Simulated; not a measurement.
# TaN/ZnO/ZrN, plane by plane

A film of ZnO between TaN and ZrN, with empty space beyond the electrodes. The atoms were relaxed with PBE.

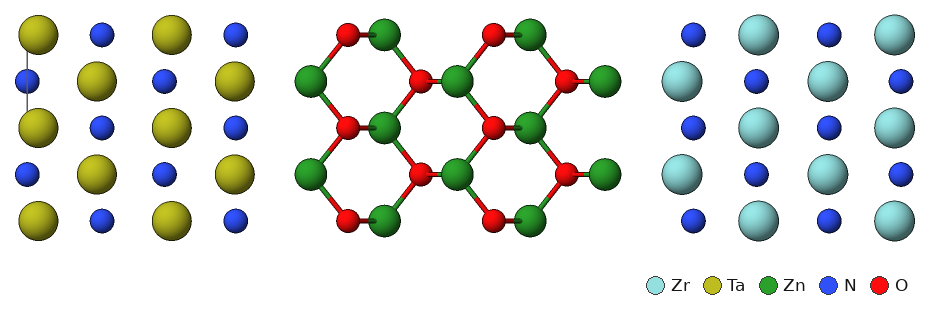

ZnO has the zinc-blende structure here. Left to right the picture shows four planes of TaN, nine planes that each hold Zn or O, and four planes of ZrN. From its first to its last plane the ZnO film measures 9.88 Å. Next to it the electrodes' nearest planes stand 2.54 Å away on the left and 2.78 Å on the right. To share one net in the plane, the materials are stretched (+) or compressed (−) along the interface: ZnO by −4.5 % and ZrN by −3.9 %.

| plane | atoms | distance to the next (Å) |
| --- | --- | --- |
| 1 | 1 N and 1 Ta | 2.24 |
| 2 | 1 N and 1 Ta | 2.31 |
| 3 | 1 N and 1 Ta | 2.26 |
| 4 | 1 N and 1 Ta | 2.54 |
| 5 | 1 Zn | 1.25 |
| 6 | 1 O | 1.22 |
| 7 | 1 Zn | 1.22 |
| 8 | 1 O | 1.23 |
| 9 | 1 Zn | 1.22 |
| 10 | 1 O | 1.22 |
| 11 | 1 Zn | 1.23 |
| 12 | 1 O | 1.29 |
| 13 | 1 Zn | 2.78 |
| 14 | 1 N and 1 Zr | 2.34 |
| 15 | 1 N and 1 Zr | 2.39 |
| 16 | 1 N and 1 Zr | 2.33 |
| 17 | 1 N and 1 Zr |  |

Run time: 5.7 min on 4 threads of Arm Neoverse V2, shared host (relaxation of atoms, PBE, Zr4Ta4Zn5N8O4, 25 atoms, k-mesh 8×8×1, cutoff 420 eV).
